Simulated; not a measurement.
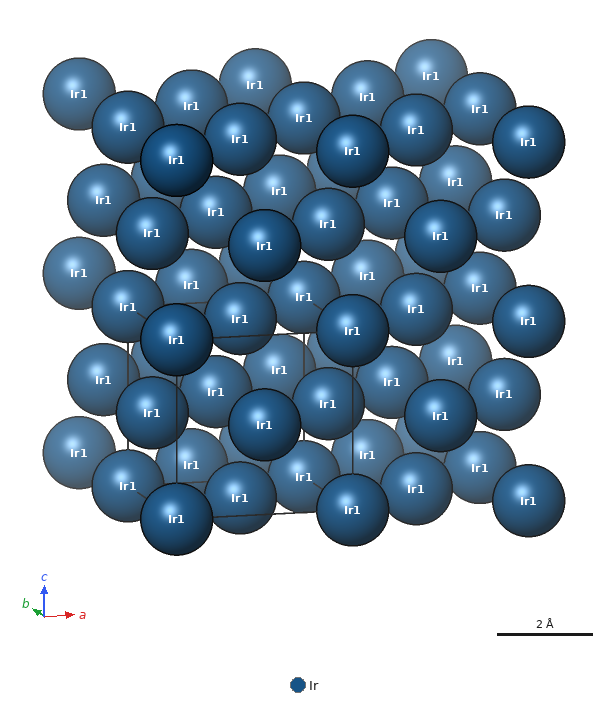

**Figure 1.** The structure (spheres-only view of the cell 4 times as large as that of the calculation, set on its symmetry axes, repeated 2 × 2 × 2, seen slightly off an axis; atoms are numbered from 1 in the order of the input).

## Ir: a changed input and its effect

System: Ir (Fm-3m, 1 atom in the cell).
Method of run 1: DFT, r2SCAN, plane waves (500 eV) with PAW, scalar-relativistic, spin-polarised.

Text and figures count atoms from 1; the logs count them from 0 in places.

**The input, run 1**
```yaml
crystal:
  lattice:
    - [0.0, 1.9225767072, 1.9225767072]
    - [1.9225767072, 0.0, 1.9225767072]
    - [1.9225767072, 1.9225767072, 0.0]
  atoms:
    - { symbol: Ir, position: [0.0, 0.0, 0.0], spin: 1.0 }
hamiltonian:
  xc: r2scan
  pseudopotentials:
    kind: paw
    paw:
      Ir: "pseudopotentials/Ir.paw"
basis:
  ecutwfc: 500
  fft_grid_basis: typed
kpoints:
  mp_grid: { grid: [23, 23, 23], shift: [0, 0, 0] }
magnetization:
  spin_polarized: true
scf:
  occupations: { method: fermi_dirac, width: 0.05 }
```

Hardware: 4 threads of an x86-64 CPU, shared host.

**Output, shortened to warnings, some set-up lines, iterations and results (run 1)**
```
WARN: the starting moments were not kept: the SCF closed with an absolute magnetisation of 2.0e-6 μB, where they sum to 1 μB in size (1 site). That is at most 0.1 of that sum. Measured as dr2_m measures the in/out step, that magnetisation stands 1.7e-12 eV from none, at or under the dr2_threshold of 1.0e-7 eV: it is no larger than a step whose dr2_m would equal this threshold. The system may hold …
Basis set: ecut = 500 eV, 339 PW (Γ), exchange–correlation on 80×80×80 points (64 copies of the dense FFT grid, shifted against one another)
Symmetry: 48 space group operations
k-points: 364 of 12167
Initial density: superposition of atomic densities (chi_scale 0.1, normalization cell)
[...]
SCF iter   1: F=—  HF=-11948.438627 eV  |F-HF|=—  |Δ(HF+E_count)|=         —  Δρ=3.76e-2 (↑3.76e-2 ↓2.48e-2)  dr2=2.72e-1  dr2_τ=1.26e-2  dr2_m=4.94e-2  M=0.523 μB ∫|m|=0.538 …
SCF iter   2: F=—  HF=-11948.616809 eV  |F-HF|=—  |Δ(HF+E_count)|=         —  Δρ=3.90e-2 (↑3.90e-2 ↓2.91e-2)  dr2=4.42e-2  dr2_τ=1.88e-2  dr2_m=1.30e-1  M=0.100 μB ∫|m|=0.115 …
SCF iter   3: F=—  HF=-11948.647226 eV  |F-HF|=—  |Δ(HF+E_count)|=   3.04e-2  Δρ=2.56e-2 (↑2.56e-2 ↓2.24e-2)  dr2=1.09e-2  dr2_τ=1.27e-3  dr2_m=6.50e-2  M=0.072 μB ∫|m|=0.083 …
SCF iter   4: F=—  HF=-11948.708647 eV  |F-HF|=—  |Δ(HF+E_count)|=   6.14e-2  Δρ=1.18e-2 (↑9.44e-3 ↓1.18e-2)  dr2=3.32e-3  dr2_τ=2.40e-4  dr2_m=1.22e-2  M=0.025 μB ∫|m|=0.034 …
SCF iter   5: F=—  HF=-11948.726902 eV  |F-HF|=—  |Δ(HF+E_count)|=   1.83e-2  Δρ=4.19e-3 (↑1.99e-3 ↓4.19e-3)  dr2=1.43e-3  dr2_τ=5.14e-5  dr2_m=8.57e-4  M=0.003 μB ∫|m|=0.010 …
[... 5 lines ...]
SCF iter  11: F=—  HF=-11948.729741 eV  |F-HF|=—  |Δ(HF+E_count)|=   2.30e-7  Δρ=4.83e-6 (↑4.83e-6 ↓3.99e-6)  dr2=1.56e-9  dr2_τ=7.49e-10  dr2_m=1.96e-9  M=-0.000 μB …
SCF iter  12: F=—  HF=-11948.729741 eV  |F-HF|=—  |Δ(HF+E_count)|=   1.11e-9  Δρ=2.12e-6 (↑8.68e-7 ↓2.12e-6)  dr2=1.30e-10  dr2_τ=3.40e-11  dr2_m=2.07e-10  M=-0.000 μB …
SCF iter  13: F=—  HF=-11948.729741 eV  |F-HF|=—  |Δ(HF+E_count)|=   2.02e-9  Δρ=8.55e-7 (↑7.15e-7 ↓8.55e-7)  dr2=3.22e-11  dr2_τ=2.19e-11  dr2_m=5.29e-11  M=-0.000 μB …
SCF iter  14: F=-11948.729741 eV  HF=-11948.729741 eV  |F-HF|=1.82e-12  |Δ(HF+E_count)|=  2.11e-10  Δρ=2.10e-7 (↑2.10e-7 ↓1.54e-7)  dr2=9.52e-13  dr2_τ=1.39e-12  …
SCF 1 converged in 14 iterations: F = -11948.729741 eV  dr2 = 9.52e-13
WARN: the starting moments were not kept: the SCF closed with an absolute magnetisation of 2.0e-6 μB, where they sum to 1 μB in size (1 site). That is at most 0.1 of that sum. Measured as dr2_m measures the in/out step, that magnetisation stands 1.7e-12 eV from none, at or under the dr2_threshold …
this state was not tested for a lower state beside it, because the mixer in use, unlike msr1, does not test its closes by its own steps (another_mixer; see scf.mixing.algorithm and scf.lower_state_search)
SCF converged after 14 iterations
Magnetization: -0.0000 μB (8.5000 up, 8.5000 down)
Absolute magnetization: 0.0000 μB (∫|ρ↑−ρ↓|, with the PAW one-centre terms)
Spin contamination: 0.0000 ħ² per cell (⟨S²⟩ above its minimum at these occupations)
Per-site moments (μB) at R_I (Å): [(-1.368480159640158e-7, 1.1215602972852494)]
Free energy (F): -11948.729741 eV
Harris-Foulkes:  -11948.729741 eV  (|F-HF|=1.82e-12)
Internal energy: -11948.724117 eV  (E = F + TS)
E sigma→0 (E₀):  -11948.726929 eV
Entropy (-TS):   -0.005624 eV (-5.624 meV/atom)
Fermi energy:    25.401949 eV
--- Per-component energies (eV) ---
  E_band       = -102.888962
  E_kinetic    = 623.445717
  E_local      = -1071.436026  (includes V_loc(G=0)·N_el)
  E_nonlocal   = 73.913855
  E_hartree    = 411.864595
[...]
```

The input of run 2 differs as follows (lines with − go, lines with + come):
```diff
-    - [0.0, 1.9225767072, 1.9225767072]
-    - [1.9225767072, 0.0, 1.9225767072]
-    - [1.9225767072, 1.9225767072, 0.0]
+    - [0.0, 1.9225767074, 1.9225767074]
+    - [1.9225767074, 0.0, 1.9225767074]
+    - [1.9225767074, 1.9225767074, 0.0]
-  mp_grid: { grid: [23, 23, 23], shift: [0, 0, 0] }
+  mp_grid: { grid: [7, 7, 7], shift: [0, 0, 0] }
-  occupations: { method: fermi_dirac, width: 0.05 }
+  occupations: { method: fermi_dirac, width: 0.1 }
```

How does run 2 compare with run 1?

The energy of run 2 (smearing taken to zero) is 80.9 meV per atom lower, the joint effect of these numerical settings. The number of SCF iterations is the same. The irreducible k-points go from 364 to 20.

**Output, shortened to warnings, some set-up lines, iterations and results (run 2)**
```
WARN: the starting moments were not kept: the SCF closed with an absolute magnetisation of 1.5e-6 μB, where they sum to 1 μB in size (1 site). That is at most 0.1 of that sum. Measured as dr2_m measures the in/out step, that magnetisation stands 1.1e-12 eV from none, at or under the dr2_threshold of 1.0e-7 eV: it is no larger than a step whose dr2_m would equal this threshold. The system may hold …
Basis set: ecut = 500 eV, 339 PW (Γ), exchange–correlation on 80×80×80 points (64 copies of the dense FFT grid, shifted against one another)
Symmetry: 48 space group operations
k-points: 20 of 343
Initial density: superposition of atomic densities (chi_scale 0.1, normalization cell)
[...]
SCF iter   1: F=—  HF=-11948.458490 eV  |F-HF|=—  |Δ(HF+E_count)|=         —  Δρ=4.25e-2 (↑4.25e-2 ↓2.49e-2)  dr2=2.68e-1  dr2_τ=1.77e-2  dr2_m=7.90e-2  M=0.430 μB ∫|m|=0.452 …
SCF iter   2: F=—  HF=-11948.682718 eV  |F-HF|=—  |Δ(HF+E_count)|=         —  Δρ=4.04e-2 (↑4.04e-2 ↓3.08e-2)  dr2=4.63e-2  dr2_τ=1.53e-2  dr2_m=1.39e-1  M=0.075 μB ∫|m|=0.082 …
SCF iter   3: F=—  HF=-11948.717452 eV  |F-HF|=—  |Δ(HF+E_count)|=   3.47e-2  Δρ=2.64e-2 (↑2.64e-2 ↓2.38e-2)  dr2=1.21e-2  dr2_τ=1.29e-3  dr2_m=6.91e-2  M=0.052 μB ∫|m|=0.058 …
SCF iter   4: F=—  HF=-11948.789614 eV  |F-HF|=—  |Δ(HF+E_count)|=   7.22e-2  Δρ=1.19e-2 (↑8.87e-3 ↓1.19e-2)  dr2=4.11e-3  dr2_τ=2.11e-4  dr2_m=1.10e-2  M=0.019 μB ∫|m|=0.025 …
SCF iter   5: F=—  HF=-11948.811541 eV  |F-HF|=—  |Δ(HF+E_count)|=   2.19e-2  Δρ=3.92e-3 (↑1.60e-3 ↓3.92e-3)  dr2=1.27e-3  dr2_τ=4.25e-5  dr2_m=6.36e-4  M=0.005 μB ∫|m|=0.009 …
[... 5 lines ...]
SCF iter  11: F=—  HF=-11948.815420 eV  |F-HF|=—  |Δ(HF+E_count)|=   1.17e-7  Δρ=4.66e-6 (↑4.66e-6 ↓2.34e-6)  dr2=2.18e-9  dr2_τ=7.48e-11  dr2_m=4.09e-10  M=-0.000 μB …
SCF iter  12: F=—  HF=-11948.815420 eV  |F-HF|=—  |Δ(HF+E_count)|=   2.61e-8  Δρ=2.06e-6 (↑2.06e-6 ↓1.35e-6)  dr2=1.38e-10  dr2_τ=1.24e-11  dr2_m=3.33e-10  M=-0.000 μB …
SCF iter  13: F=—  HF=-11948.815420 eV  |F-HF|=—  |Δ(HF+E_count)|=   1.67e-9  Δρ=4.06e-7 (↑4.06e-7 ↓3.93e-7)  dr2=6.72e-12  dr2_τ=6.90e-13  dr2_m=1.70e-11  M=0.000 μB …
SCF iter  14: F=-11948.815420 eV  HF=-11948.815420 eV  |F-HF|=3.64e-12  |Δ(HF+E_count)|=  2.00e-11  Δρ=2.31e-7 (↑1.09e-7 ↓2.31e-7)  dr2=5.94e-12  dr2_τ=4.10e-13  …
SCF 1 converged in 14 iterations: F = -11948.815420 eV  dr2 = 5.94e-12
WARN: the starting moments were not kept: the SCF closed with an absolute magnetisation of 1.5e-6 μB, where they sum to 1 μB in size (1 site). That is at most 0.1 of that sum. Measured as dr2_m measures the in/out step, that magnetisation stands 1.1e-12 eV from none, at or under the dr2_threshold …
this state was not tested for a lower state beside it, because the mixer in use, unlike msr1, does not test its closes by its own steps (another_mixer; see scf.mixing.algorithm and scf.lower_state_search)
SCF converged after 14 iterations
Magnetization: 0.0000 μB (8.5000 up, 8.5000 down)
Absolute magnetization: 0.0000 μB (∫|ρ↑−ρ↓|, with the PAW one-centre terms)
Spin contamination: 0.0000 ħ² per cell (⟨S²⟩ above its minimum at these occupations)
Per-site moments (μB) at R_I (Å): [(4.306457685065711e-7, 1.121560297401922)]
Free energy (F): -11948.815420 eV
Harris-Foulkes:  -11948.815420 eV  (|F-HF|=3.64e-12)
Internal energy: -11948.800278 eV  (E = F + TS)
E sigma→0 (E₀):  -11948.807849 eV
Entropy (-TS):   -0.015143 eV (-15.143 meV/atom)
Fermi energy:    25.504644 eV
--- Per-component energies (eV) ---
  E_band       = -102.672449
  E_kinetic    = 623.578754
  E_local      = -1071.937203  (includes V_loc(G=0)·N_el)
  E_nonlocal   = 73.950932
  E_hartree    = 412.176342
[...]
```

**The two runs side by side**

| quantity | run 1 | run 2 |
| --- | --- | --- |
| outcome | converged | converged |
| free energy per atom (eV) | −11948.7297 | −11948.8154 |
| energy per atom, smearing taken to zero (eV) | −11948.7269 | −11948.8078 |
| net moment of the cell (μB) | 0.00 | 0.00 |
| absolute moment of the cell (μB) | 0.00 | 0.00 |
| SCF iterations | 14 | 14 |
| irreducible k-points | 364 | 20 |
| plane waves at Γ | 339 | 339 |
| wall time (shared host) | 5.8 s | 1.2 s |

For both runs: Warnings: starting moments were lost or changed; no lower state was ruled out. Spin–orbit coupling is left out, which matters for Ir.
